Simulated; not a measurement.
## Geometry relaxation, with input and output: GeSi (part 1 of 2)

- system: GeSi (slab, 4 atoms in the cell)
- method: DFT PBE+D3(BJ), scalar-relativistic, plane waves, PAW, PAW set soft_1, no spin polarisation

The input holds or restrains some coordinates. Forces given for the steps count only the free coordinates. Figures and captions count atoms from 1; the log counts them from 0 in places.

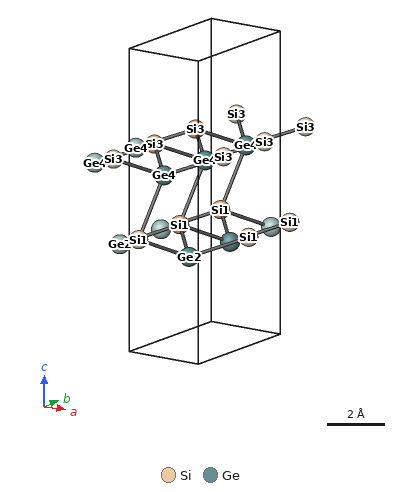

The input geometry (ball-and-stick view of the 1 × 2 repeat of the cell, with the vacuum cut short, seen slightly off an axis; neighbours outside the cell are drawn fainter; atoms are numbered from 1 in the order of the input). An atom can appear more than once, as a periodic image. Near neighbours in the periodic cell (some may lie outside the picture): Si has 4 Ge at 2.41 to 2.46 Å; Ge has 3 Si at 2.41 Å; Si has 3 Ge at 2.40 Å; Ge has 4 Si at 2.40 to 2.46 Å.

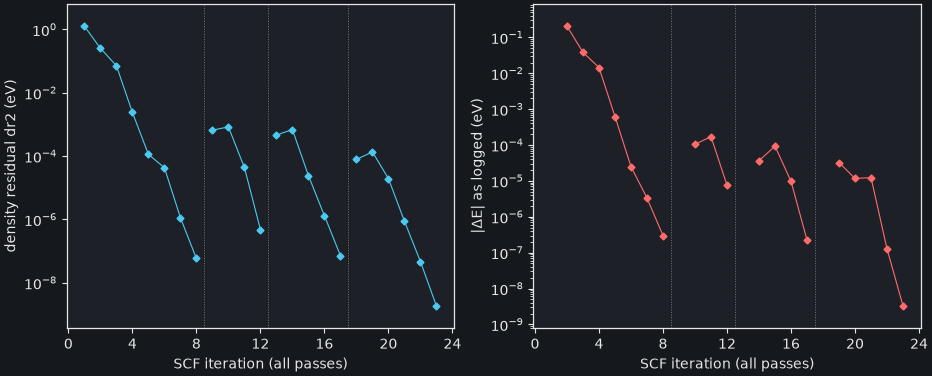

Convergence of the self-consistent field: density residual dr2 and size of the energy change against the SCF iteration. The dotted lines part the SCF passes of the relaxation: geometry steps, rejected trials and re-solves on a re-selected basis. The passes take 8, 4, 5 and 6 iterations.

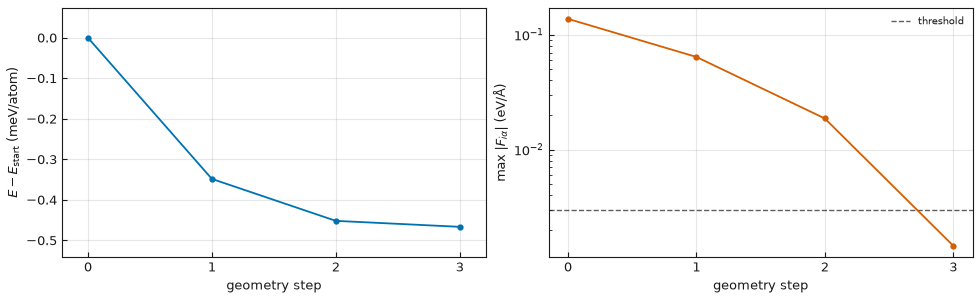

Progress of the restrained relaxation, step by step (the first geometry is step 0 here and step 1 in the log).

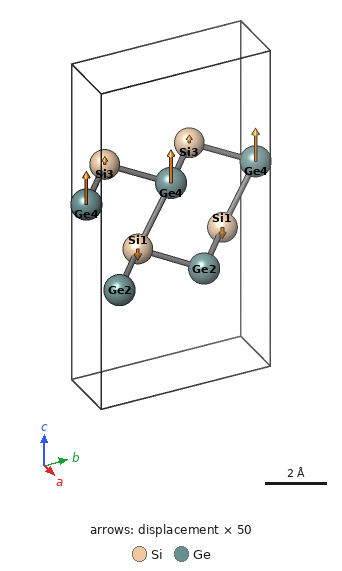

The starting structure with the displacements as orange arrows, magnified 50 times (ball-and-stick view of the 1 × 2 repeat of the cell, with the vacuum cut short, seen slightly off an axis). The atom that moves furthest is Ge4 (0.023 Å). Largest moves by element: Ge 0.023 Å, Si 0.008 Å. The cell stays as it was. Distances before and after: Si1–Ge4 2.462 → 2.490 Å, Si3–Ge4 2.396 → 2.391 Å. The energy falls by 0.5 meV per atom in 3 geometry steps. Largest force component: 0.14 eV/Å at the start, 0.0015 eV/Å at the end. (Atoms are counted from 1 in the order of the input.)

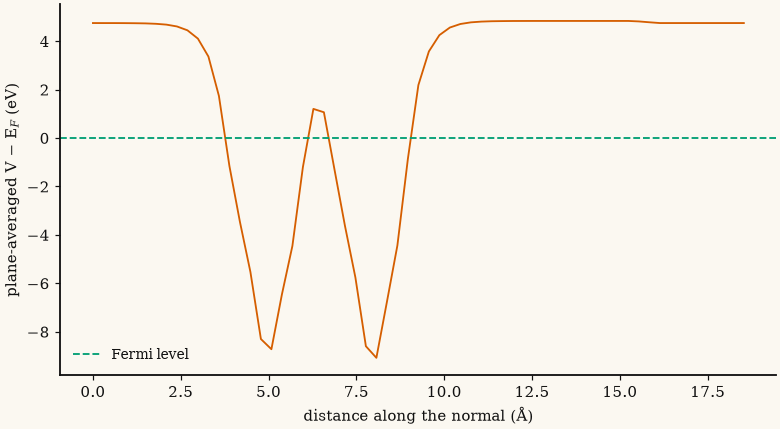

Plane average of the electrostatic potential energy of an electron across the cell, from the Fermi level. The vacuum level lies 4.84 eV above the Fermi level on the upper side and 4.75 eV on the lower.

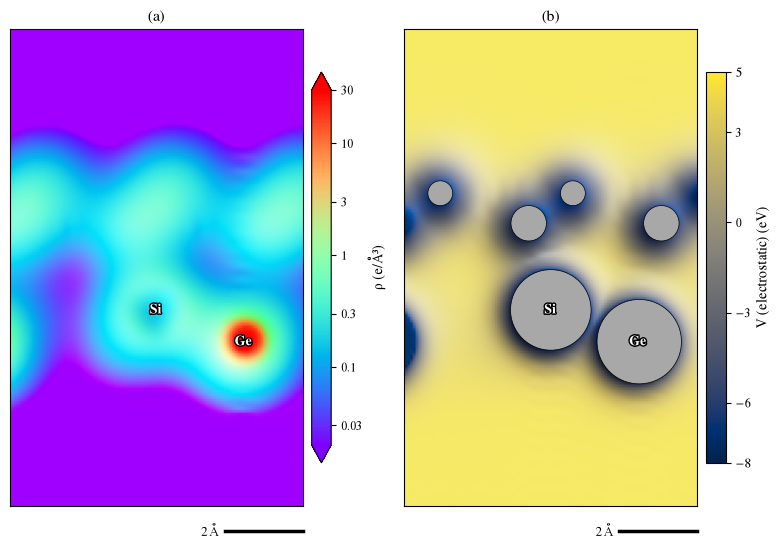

(a) valence pseudo-density; (b) electrostatic potential energy of an electron on the (110) plane of the calculation cell, a cut from vacuum to vacuum. Grey discs, where drawn, cover atomic cores. Si–Ge (2.41 Å): ρ is about 0.53 e/Å³ halfway. The density dies away to nearly zero in the vacuum. Core electrons are frozen (PAW), so the fields are smoothed inside the atomic spheres.

The input that produced these results follows, with the program's output.

**Input**
```yaml
crystal:
  lattice:
    - [3.9206516688, 0.0, 0.0]
    - [-1.9603258344, 3.3953839446, 0.0]
    - [0.0, 0.0, 18.6760188852]
  atoms:
    - { symbol: Si, position: [0.3333333333, 0.6666666667, 0.2849019815] }
    - { symbol: Ge, position: [0.6666666667, 0.3333333333, 0.2409507094] }
    - { symbol: Si, position: [0.1666666667, 1.3333333333, 0.4440672054] }
    - { symbol: Ge, position: [0.5, 1.0, 0.4019680425] }
basis:
  ecutwfc: 420
kpoints:
  mp_grid: { grid: [9, 9, 1] }
hamiltonian:
  xc: pbe
  pseudopotentials: { kind: paw, paw: { folder: soft_1 } }
  dispersion: d3bj
scf:
  occupations: { method: gaussian, width: 0.1 }
output:
  forces: true
  eigenvalues: true
  write_density: true
  write_potential: true
  elf: true
  volumetric_format: npy
relax:
  adjacent_minimum: "off"
  f_tol: 0.003
  max_steps: 20
  constraints: [{ site: 1 }, { sites: [0, 2, 3], fix: xy }]
efield:
  axis: 3
  dipole_correction: true
  ramp_width: 0.04
```

Launch command:
```bash
dft run input.yaml --threads 1 --pin off --max-ram 3072MiB --backend cpu --events-out ev --progress --plain --runs-dir out
```

**Output**
```
Engine: dft, aarch64-unknown-linux-gnu
Pseudopotentials: kind: paw
Pseudopotential: Si, paw, valence charge 4, recommended cutoff 420 eV (normal), [file]
Pseudopotential: Ge, paw, valence charge 14, recommended cutoff 420 eV (normal), [file]
Functional definition: PBE
  parameter kappa = 0.804
  parameter beta = 0.06672455060314922
  exchange = pbe_x(kappa = kappa, mu = beta*pi^2/3)
  correlation = pbe_c(beta = beta)
Crystal: 4 atoms, lattice volume = 248.617 Å³
Basis set: ecut = 420 eV, 4935 PW (Γ), exchange–correlation on 54×54×250 points (8 copies of the dense FFT grid, shifted against one another)
Bands: 22, of which v1, the nominal top of the filled ones, is band 18 counted from 1 (17 counted from 0)
Symmetry: 2 space group operations
Space group: Cm (ITA 8), of the structure as read, at distance tolerance 6.3e-5 Å
k-points: 25 of 81 (time reversal used)
Non-local potential: Si, projectors of the file, l = 0: 2, l = 1: 2, l = 2: 1
Non-local potential: Ge, projectors of the file, l = 0: 2, l = 1: 2, l = 2: 3, l = 3: 1
PAW form: soft (Blöchl's): semilocal exchange-correlation on the pseudo side does not see the compensation charge
PAW one-centre angular grid: Si, 110 points (default); XC on 64 Gauss nodes
PAW one-centre angular grid: Ge, 590 points (default); XC on 64 Gauss nodes
Initial density: superposition of atomic densities (neutral atoms: chi_scale 0, normalization atom)
Initial wavefunctions: pseudopotential atomic-orbital guess
Functional: x = pbe(κ = 0.804, μ = 0.2195149727645171), c = pbe(β = 0.06672455060314922)
SCF iter   1: F=—  HF=-9860.938707 eV  |F-HF|=—  |Δ(HF+E_count)|=         —  Δρ=2.05e-2  dr2=1.27e0  ethr=3.10e-3  p=-0.000 e·Å  D=-1.30e-6 V/Å  ΔV_dip=0.00 eV  dr2_dipole=2.72e-4  V_vac-E_F(+/−)=6.00/6.00 eV  ⟨swp⟩=8.6  Hψ=3174  notcnv=0
efield: sawtooth ramp at fractional position 0.8225 (placed from the atoms, in the widest stretch of the axis that holds none; the zero of the levels goes with the place), width 0.0400; the density the first Hamiltonian is built on has a dipole p = -0.000 e·Å; the dipole correction subtracts the counter field D = -1.30e-6 V/Å, which shifts the + side's vacuum level by +0.00 eV against the − side's; the planar-averaged density in the ramp window peaks in size at 8.4e-7 e/Å³
preconditioner: auto → LDOS  [insulator: Δε(μ)=0.158 eV  Ē_g=7.488 eV  σ=0.100 eV  W_gap=0.74  n_scr=40 (ndim 8)  ℏωp=9.4 eV  f_vac=0.580  D(μ)=0.32/eV (n_scr^D=2)  ε∞_Penn≈2.6  β→1.0]
SCF iter   2: F=—  HF=-9860.732417 eV  |F-HF|=—  |Δ(HF+E_count)|=   2.06e-1  Δρ=5.47e-3  dr2=2.56e-1  ethr=3.10e-3  p=-0.008 e·Å  D=-5.63e-3 V/Å  ΔV_dip=0.11 eV  dr2_dipole=2.90e-6  V_vac-E_F(+/−)=4.61/4.51 eV  ⟨swp⟩=3.1  Hψ=1077  notcnv=0
SCF iter   3: F=—  HF=-9860.693917 eV  |F-HF|=—  |Δ(HF+E_count)|=   3.85e-2  Δρ=2.16e-3  dr2=7.20e-2  ethr=7.12e-4  p=-0.006 e·Å  D=-4.56e-3 V/Å  ΔV_dip=0.09 eV  dr2_dipole=9.88e-5  V_vac-E_F(+/−)=5.01/4.92 eV  ⟨swp⟩=3.9  Hψ=1115  notcnv=0
SCF iter   4: F=—  HF=-9860.679430 eV  |F-HF|=—  |Δ(HF+E_count)|=   1.45e-2  Δρ=5.65e-4  dr2=2.41e-3  ethr=2.00e-4  p=-0.008 e·Å  D=-5.77e-3 V/Å  ΔV_dip=0.11 eV  dr2_dipole=1.82e-5  V_vac-E_F(+/−)=4.91/4.81 eV  ⟨swp⟩=2.0  Hψ=841  notcnv=0
SCF iter   5: F=—  HF=-9860.678806 eV  |F-HF|=—  |Δ(HF+E_count)|=   6.24e-4  Δρ=1.06e-4  dr2=1.14e-4  ethr=6.70e-6  p=-0.007 e·Å  D=-5.27e-3 V/Å  ΔV_dip=0.10 eV  dr2_dipole=1.00e-5  V_vac-E_F(+/−)=4.87/4.78 eV  ⟨swp⟩=2.0  Hψ=747  notcnv=0
SCF iter   6: F=—  HF=-9860.678831 eV  |F-HF|=—  |Δ(HF+E_count)|=   2.50e-5  Δρ=4.66e-5  dr2=4.31e-5  ethr=3.15e-7  p=-0.008 e·Å  D=-5.60e-3 V/Å  ΔV_dip=0.10 eV  dr2_dipole=1.54e-5  V_vac-E_F(+/−)=4.87/4.76 eV  ⟨swp⟩=2.0  Hψ=992  notcnv=0
SCF iter   7: F=—  HF=-9860.678828 eV  |F-HF|=—  |Δ(HF+E_count)|=   3.34e-6  Δρ=1.42e-5  dr2=1.14e-6  ethr=1.20e-7  p=-0.007 e·Å  D=-5.35e-3 V/Å  ΔV_dip=0.10 eV  dr2_dipole=1.90e-7  V_vac-E_F(+/−)=4.86/4.76 eV  ⟨swp⟩=1.9  Hψ=714  notcnv=0
SCF iter   8: F=-9860.678828 eV  HF=-9860.678828 eV  |F-HF|=1.17e-8  |Δ(HF+E_count)|=   3.00e-7  Δρ=4.56e-6  dr2=5.84e-8  ethr=6.25e-10  p=-0.007 e·Å  D=-5.37e-3 V/Å  ΔV_dip=0.10 eV  dr2_dipole=9.58e-9  V_vac-E_F(+/−)=4.86/4.76 eV  ⟨swp⟩=14.9  Hψ=5257  notcnv=0
SCF 1 converged in 8 iterations: F = -9860.678828 eV  dr2 = 5.84e-8
  greatest PAW one-centre occupation: 0.998 electrons in one spin orbital (limit 2), on the Ge atom at site 1 (counted from 0), in its partial waves of l = 2
relax step   1: F+E_penalty+E_count = -9860.67882815 eV  Δ(F+E_penalty+E_count) = +0.000e0 eV  max|allowed force component| = 1.377e-1 eV/Å  Δτ_max = 0.0000 Å  (8 SCF iters, dr2 threshold 2.25e-7 eV, accepted)
Initial density: handed on by an earlier stage of this run
Initial wavefunctions: those handed on with the density
iter 1 solved again at ethr=1.66e-6 eV; its pass at ethr=3.10e-3 eV (dr2=5.96e-4 eV) is discarded
```

Timing: a run of the PBE+D3(BJ) relaxation behind this (4 atoms in its input) needed 94 s of wall time on one thread of Arm Neoverse N1, with a peak memory of 0.46 GiB. The host was shared with other jobs. The program was a development build.
